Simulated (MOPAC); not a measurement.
# PM3 run of C3HF3 (3,3,3-trifluoroprop-1-yne)

Wanted: a geometry optimisation of C3HF3 (3,3,3-trifluoroprop-1-yne). 

Program for the calculation: MOPAC 23.2.5.

8 further runs of the same task are left out: 2 that didn't finish, 6 set aside as unsound or not needed.

### 1 The structure to begin with

The species is C3HF3 (7 atoms), meant as a singlet with charge 0. SMILES: `C#CC(F)(F)F`. All atoms were displaced at random from a relaxed shape. The run starts from this shape.

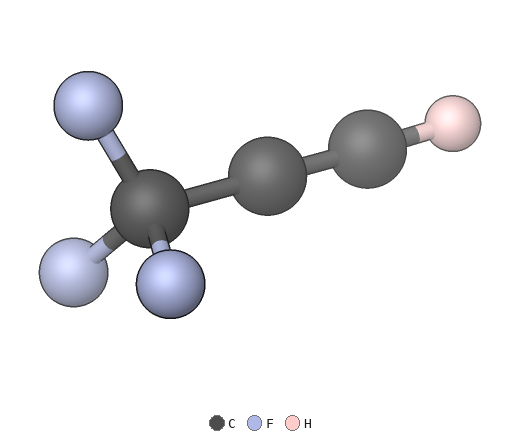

The structure, seen from a chosen angle (carbon dark grey, fluorine light blue, hydrogen pink).

### 2 A geometry optimisation at PM3

Contents of calc.mop:

```
PM3 PRECISE GNORM=0.02 CYCLES=300 BONDS DISP SINGLET THREADS=1 AUX(PRECISION=6)
C3HF3 charge 0

C      1.238414    -1.246178     0.062766
C      0.371453    -0.388914     0.009410
C     -0.648125     0.648456    -0.031777
F     -1.826329     0.114019    -0.356094
F     -0.353495     1.611623    -0.914559
F     -0.802897     1.241070     1.163999
H      1.995779    -1.963616     0.094447
```

Launch:

```console
$ mopac calc.mop
```

calc.out:

```text
MOPAC v23.2.5
PM3 CALCULATION RESULTS
[...]
 *  GNORM      - EXIT WHEN GRADIENT NORM DROPS BELOW 0.020
[...]
           Empirical Formula: C3 H F3  =     7 atoms
      MOLECULAR POINT GROUP   :   C1
[...]
 CYCLE:     1 TIME:   0.000 TIME LEFT:  2.00D  GRAD.:   157.903 HEAT: -100.3186
[...]
 CYCLE:    25 TIME:   0.008 TIME LEFT:  2.00D  GRAD.:     0.018 HEAT: -104.1222
[...]
     SCF FIELD WAS ACHIEVED
[...]
                              SUM =       -104.12224 KCAL/MOL = FINAL HEAT OF FORMATION
          TOTAL ENERGY            =      -1690.77802 EV
          ELECTRONIC ENERGY       =      -4449.29181 EV
          CORE-CORE REPULSION     =       2758.51379 EV
          COSMO AREA              =        111.16 SQUARE ANGSTROMS
          COSMO VOLUME            =         94.13 CUBIC ANGSTROMS
          GRADIENT NORM           =          0.01760          =       0.00665 PER ATOM
          IONIZATION POTENTIAL    =         12.681795 EV
          HOMO LUMO ENERGIES (EV) =        -12.682  0.591
          NO. OF FILLED LEVELS    =         17
          MOLECULAR WEIGHT        =         94.0361         POINT GROUP:  C3v
[...]
                             CARTESIAN COORDINATES
   1    C        1.259697037    -1.252861571     0.058107889
   2    C        0.415862989    -0.415419295     0.021854757
   3    C       -0.627368004     0.619928020    -0.022890764
   4    F       -1.852167506     0.154564363    -0.364480618
   5    F       -0.381525589     1.612858617    -0.910036113
   6    F       -0.822531085     1.257629520     1.155507405
   7    H        2.016467994    -2.003855613     0.090532757
           Empirical Formula: C3 H F3  =     7 atoms
      MOLECULAR POINT GROUP   :   C3v
[...]
              NET ATOMIC CHARGES AND DIPOLE CONTRIBUTIONS
  ATOM NO.   TYPE          CHARGE      No. of ELECS.   s-Pop       p-Pop
    1          C          -0.002378        4.0024     1.20794     2.79444
    2          C          -0.306609        4.3066     1.21012     3.09649
    3          C           0.515932        3.4841     1.11059     2.37348
    4          F          -0.135069        7.1351     1.77362     5.36145
    5          F          -0.135070        7.1351     1.77362     5.36145
    6          F          -0.135070        7.1351     1.77362     5.36145
    7          H           0.198263        0.8017     0.80174
 DIPOLE           X         Y         Z       TOTAL
 POINT-CHG.     1.722    -1.708     0.074     2.427
 HYBRID         0.366    -0.363     0.016     0.516
 SUM            2.087    -2.072     0.090     2.942
[...]
 * JOB ENDED NORMALLY *
[...]
```

Wall time 0.08 s (1 thread of Arm Neoverse V1, shared host).

The path in brief:

| step | energy from the first frame kept (eV) | largest force (eV/Å) |
| --- | --- | --- |
| 0 | 0.0000 | 4.7427 |
| 1 | -0.0521 | 4.4742 |
| 2 | -0.0935 | 2.1854 |
| 3 | -0.1262 | 1.6594 |
| 4 | -0.1516 | 0.7661 |
| 5 | -0.1568 | 0.6293 |
| 6 | -0.1582 | 0.7691 |
| 7 | -0.1620 | 0.6378 |
| 8 | -0.1645 | 0.1350 |
| 9 | -0.1646 | 0.1405 |
| 10 | -0.1649 | 0.0486 |
| 11 | -0.1649 | 0.0163 |
| 12 | -0.1649 | 0.0109 |
| 13 | -0.1649 | 0.0051 |
| 14 | -0.1649 | 0.0040 |
| 15 | -0.1649 | 0.0027 |
| 16 | -0.1649 | 0.0022 |
| 17 | -0.1649 | 0.0029 |
| 18 | -0.1649 | 0.0016 |
| 19 | -0.1649 | 0.0006 |
| 20 | -0.1649 | 0.0006 |
| 21 | -0.1649 | 0.0006 |
| 22 | -0.1649 | 0.0019 |
| 23 | -0.1649 | 0.0006 |
| 24 | -0.1649 | 0.0005 |

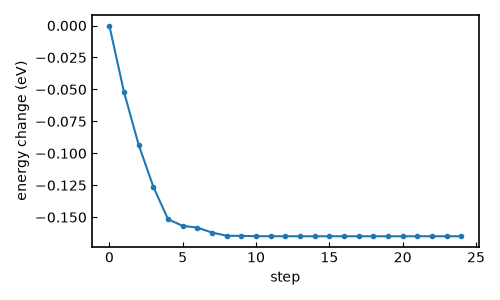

Energy along the run.

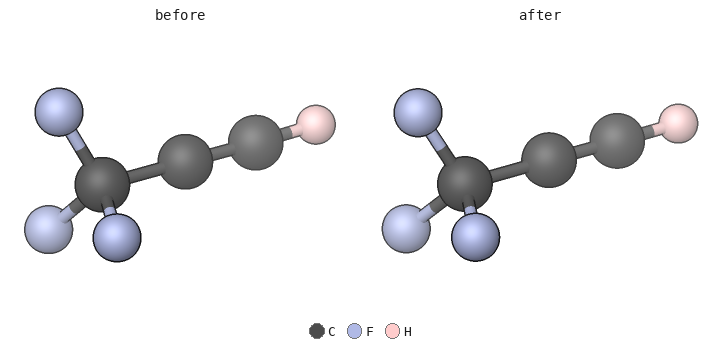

Before and after, at one scale.

After the run. Bond lengths: C1–C2 1.189 Å, C2–C3 1.470 Å, C3–F4 1.354 Å, C3–F5 1.354 Å, C3–F6 1.354 Å, C1–H7 1.067 Å. Angles: C1–C2–C3 180.0°, C2–C3–F4 114.0°, C2–C3–F5 114.0°, C2–C3–F6 114.0°, F4–C3–F5 104.5°, F4–C3–F6 104.5°, F5–C3–F6 104.5°, C2–C1–H7 180.0°.

### 3 What came out

At PM3:

```
               quantity            value
total energy at the end     -62.13495 Eh
          dipole moment           2.94 D
            HOMO energy        -12.68 eV
            LUMO energy          0.59 eV
          HOMO–LUMO gap         13.27 eV
      heat of formation  -104.1 kcal/mol
```

At the final geometry: Bond lengths: C1–C2 1.189 Å, C2–C3 1.470 Å, C3–F4 1.354 Å, C3–F5 1.354 Å, C3–F6 1.354 Å, C1–H7 1.067 Å. Angles: C1–C2–C3 180.0°, C2–C3–F4 114.0°, C2–C3–F5 114.0°, C2–C3–F6 114.0°, F4–C3–F5 104.5°, F4–C3–F6 104.5°, F5–C3–F6 104.5°, C2–C1–H7 180.0°. The optimisation took 24 steps and changed the energy by -0.165 eV.
